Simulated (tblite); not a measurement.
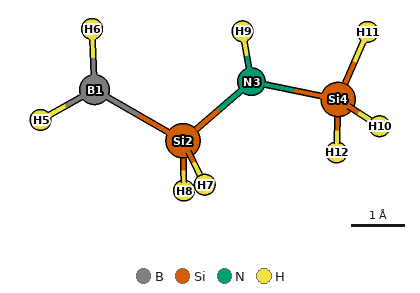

Fig. 1: The input geometry (ball-and-stick view, seen at a tilt; atoms are numbered from 1 in the order of the input).

Run report: BSi₂NH₈, nudged elastic band

The run: nudged elastic band of BSi₂NH₈, SMILES B[SiH2]N[SiH3]. Method and program: GFN1-xTB, R-SCC (tblite 0.8.0).

The geometry comes from this level: GFN2-xTB.

Input (script.py):
```python
import json
import numpy as np
from ase import Atoms
from ase.units import Bohr
from tblite.ase import TBLite
from ase.units import kJ, mol as mol_
from ase.units import Debye
from ase.optimize import BFGS
from ase.mep import NEB
from ase.optimize import LBFGS

molecule = Atoms(["B", "Si", "N", "Si", "H", "H", "H", "H", "H", "H", "H", "H"], positions=Bohr * np.array([
    [-3.309988, 3.522279, 0.397428],
    [-1.889159, 0.280360, -0.651483],
    [1.172915, -0.073983, 0.513117],
    [3.312425, -2.487409, -0.015061],
    [-5.106134, 4.326717, -0.607018],
    [-2.472366, 4.737600, 2.044362],
    [-3.422332, -1.907187, 0.207227],
    [-1.612144, -0.130675, -3.394987],
    [1.610538, 1.059588, 1.977939],
    [2.581555, -4.819444, 1.299092],
    [5.733467, -1.571081, 0.966141],
    [3.401261, -2.936786, -2.736758],
]))
start = molecule.get_positions()

molecule.calc = TBLite(method="GFN1-xTB", charge=0, accuracy=0.1, verbosity=0)
BFGS(molecule, logfile=None).run(fmax=0.01, steps=300)
end = molecule.copy()
ids, moving = [8, 2, 1, 7], [0, 4, 5, 6, 7]
end.rotate_dihedral(*ids, 180, indices=moving)
end.calc = TBLite(
    method="GFN1-xTB",
    charge=0,
    multiplicity=1,
    accuracy=0.1,
    verbosity=0,
)
BFGS(end, logfile=None).run(fmax=0.01, steps=300)
print(f"dihedral: start {molecule.get_dihedral(*ids):.1f}, end {end.get_dihedral(*ids):.1f} degrees")
images = [molecule]
span = (end.get_dihedral(*ids) - molecule.get_dihedral(*ids)) % 360
for n in range(1, 6):
    im = molecule.copy()
    im.rotate_dihedral(*ids, span * n / 6, indices=moving)
    im.calc = TBLite(
    method="GFN1-xTB",
    charge=0,
    multiplicity=1,
    accuracy=0.1,
    verbosity=0,
)
    images.append(im)
images.append(end)
neb = NEB(images, k=0.1, climb=True, method="eb", remove_rotation_and_translation=True)
opt = LBFGS(neb, logfile="-")
done = opt.run(fmax=0.05, steps=200)
e = np.array([im.get_potential_energy() for im in images])
print("converged:", done)
print("image  dihedral   E - E(start)/(kJ/mol)")
for n, im in enumerate(images):
    print(f"{n:4d} {im.get_dihedral(*ids):9.1f} {(e[n] - e[0]) / (kJ / mol_):14.5f}")
print(f"barrier forward {(e.max() - e[0]) / (kJ / mol_):.5f}, backward {(e.max() - e[-1]) / (kJ / mol_):.5f} kJ/mol")
json.dump(dict(energy=molecule.get_potential_energy(), forces=molecule.get_forces().tolist(), dipole=molecule.get_dipole_moment().tolist(), charges=molecule.get_charges().tolist(),
               symbols=molecule.get_chemical_symbols(), start=start.tolist(), final=molecule.positions.tolist(), success=bool(done), scan_energies=e.tolist(), frames=[im.positions.tolist() for im in images]), open("results.json", "w"))
```

Machine: 1 thread of Intel Xeon @ 2.50GHz (Skylake/Cascade Lake), 189 GiB of memory available, shared host.

Launched with:
```bash
python script.py
```

Log:
```
dihedral: start 169.2, end 310.0 degrees
       Step     Time          Energy          fmax
LBFGS:    0 19:36:35     -344.053531        0.217152
LBFGS:    1 19:36:36     -344.054672        0.146174
LBFGS:    2 19:36:36     -344.057623        0.279177
LBFGS:    3 19:36:36     -344.060367        0.267822
LBFGS:    4 19:36:36     -344.062713        0.137919
LBFGS:    5 19:36:36     -344.063603        0.086804
LBFGS:    6 19:36:36     -344.064021        0.094471
LBFGS:    7 19:36:37     -344.064377        0.102068
LBFGS:    8 19:36:37     -344.064793        0.120286
LBFGS:    9 19:36:37     -344.065164        0.100016
LBFGS:   10 19:36:37     -344.065446        0.071737
LBFGS:   11 19:36:37     -344.065649        0.066775
LBFGS:   12 19:36:37     -344.065781        0.060844
LBFGS:   13 19:36:37     -344.065809        0.064304
LBFGS:   14 19:36:37     -344.065695        0.062183
LBFGS:   15 19:36:37     -344.065565        0.074497
LBFGS:   16 19:36:38     -344.065618        0.068395
LBFGS:   17 19:36:38     -344.065801        0.064559
LBFGS:   18 19:36:38     -344.065934        0.058865
LBFGS:   19 19:36:38     -344.065976        0.078591
LBFGS:   20 19:36:38     -344.066016        0.072523
LBFGS:   21 19:36:38     -344.066113        0.070567
LBFGS:   22 19:36:38     -344.066202        0.057094
LBFGS:   23 19:36:38     -344.066197        0.057933
LBFGS:   24 19:36:39     -344.066172        0.044992
converged: True
image  dihedral   E - E(start)/(kJ/mol)
   0     169.2        0.00000
   1     189.6       -0.04649
   2     211.1        0.61803
   3     236.1        0.75082
   4     264.4       -0.68333
   5     291.7       -1.58637
   6     310.0       -1.99065
barrier forward 0.75082, backward 2.74147 kJ/mol
```

The last band as extended XYZ (Å, eV, eV/Å):
```
12
Properties=species:S:1:pos:R:3 image=0 energy=-344.07395
B    -1.6452    1.9542    0.1228
Si   -1.0756    0.1105   -0.3412
N     0.4112   -0.4158    0.4422
Si    1.8638   -1.2683   -0.0248
H    -2.6066    2.4785   -0.3705
H    -1.1370    2.6732    0.9383
H    -2.1503   -0.8049    0.0259
H    -0.8457   -0.0560   -1.7667
H     0.4229   -0.1745    1.4343
H     2.0086   -2.4659    0.7825
H     3.0230   -0.4186    0.1820
H     1.7309   -1.6126   -1.4248
12
Properties=species:S:1:pos:R:3 image=1 energy=-344.07443
B    -1.5269    1.9691    0.0103
Si   -1.1577    0.0340   -0.2522
N     0.3221   -0.5669    0.4914
Si    1.8773   -1.1623   -0.0385
H    -2.4590    2.5307   -0.4987
H    -0.8993    2.7266    0.6974
H    -2.2645   -0.7419    0.2938
H    -1.0472   -0.2955   -1.6640
H     0.2700   -0.5230    1.5106
H     2.0952   -2.4975    0.4871
H     2.9285   -0.2867    0.4492
H     1.8616   -1.1866   -1.4863
12
Properties=species:S:1:pos:R:3 image=2 energy=-344.06755
B    -1.4007    1.9521   -0.1055
Si   -1.2234   -0.0261   -0.1611
N     0.2480   -0.7055    0.5324
Si    1.8681   -1.0419   -0.0302
H    -2.3105    2.5379   -0.6265
H    -0.6469    2.7243    0.4167
H    -2.3248   -0.6640    0.5451
H    -1.2671   -0.4758   -1.5440
H     0.1435   -0.8976    1.5295
H     2.1816   -2.4434    0.1815
H     2.8251   -0.2334    0.7062
H     1.9072   -0.7266   -1.4440
12
Properties=species:S:1:pos:R:3 image=3 energy=-344.06617
B    -1.2783    1.9119   -0.2245
Si   -1.2775   -0.0672   -0.0841
N     0.1968   -0.8063    0.5411
Si    1.8543   -0.9228   -0.0005
H    -2.1803    2.5195   -0.7329
H    -0.4134    2.6596    0.1332
H    -2.3361   -0.5514    0.7872
H    -1.5221   -0.6207   -1.4084
H     0.0480   -1.2636    1.4406
H     2.2497   -2.3176   -0.0884
H     2.7353   -0.2512    0.9398
H     1.9236   -0.2902   -1.3031
12
Properties=species:S:1:pos:R:3 image=4 energy=-344.08104
B    -1.1744    1.8470   -0.3619
Si   -1.3363   -0.0967   -0.0120
N     0.1604   -0.8743    0.5015
Si    1.8470   -0.8080    0.0485
H    -2.0703    2.4958   -0.8270
H    -0.2084    2.5283   -0.1673
H    -2.2951   -0.3925    1.0409
H    -1.8263   -0.7575   -1.2149
H    -0.0093   -1.5834    1.2154
H     2.3043   -2.1287   -0.3473
H     2.6446   -0.3581    1.1753
H     1.9639    0.1279   -1.0513
12
Properties=species:S:1:pos:R:3 image=5 energy=-344.09040
B    -1.1433    1.7730   -0.5452
Si   -1.3820   -0.0952    0.0752
N     0.1464   -0.9077    0.4099
Si    1.8624   -0.7259    0.1314
H    -2.0571    2.4715   -0.8882
H    -0.0971    2.3519   -0.6397
H    -2.1654   -0.1762    1.3025
H    -2.1120   -0.8722   -0.9209
H    -0.0319   -1.7903    0.8939
H     2.3507   -1.8248   -0.6815
H     2.5528   -0.7387    1.4073
H     2.0764    0.5346   -0.5447
12
Properties=species:S:1:pos:R:3 image=6 energy=-344.09458
B    -1.1180    1.6594   -0.7649
Si   -1.3795   -0.0750    0.1553
N     0.1346   -0.9373    0.4195
Si    1.8495   -0.6516    0.2400
H    -1.9652    2.5072   -0.8270
H    -0.1384    1.9842   -1.3771
H    -2.0413    0.0546    1.4468
H    -2.2347   -0.9345   -0.6536
H    -0.0492   -1.8841    0.7541
H     2.3323   -1.1544   -1.0338
H     2.5299   -1.3447    1.3172
H     2.0800    0.7761    0.3236
```

Results in brief:

- outcome: converged
- wall time: 7.2 s
- peak memory: 0.097 GiB
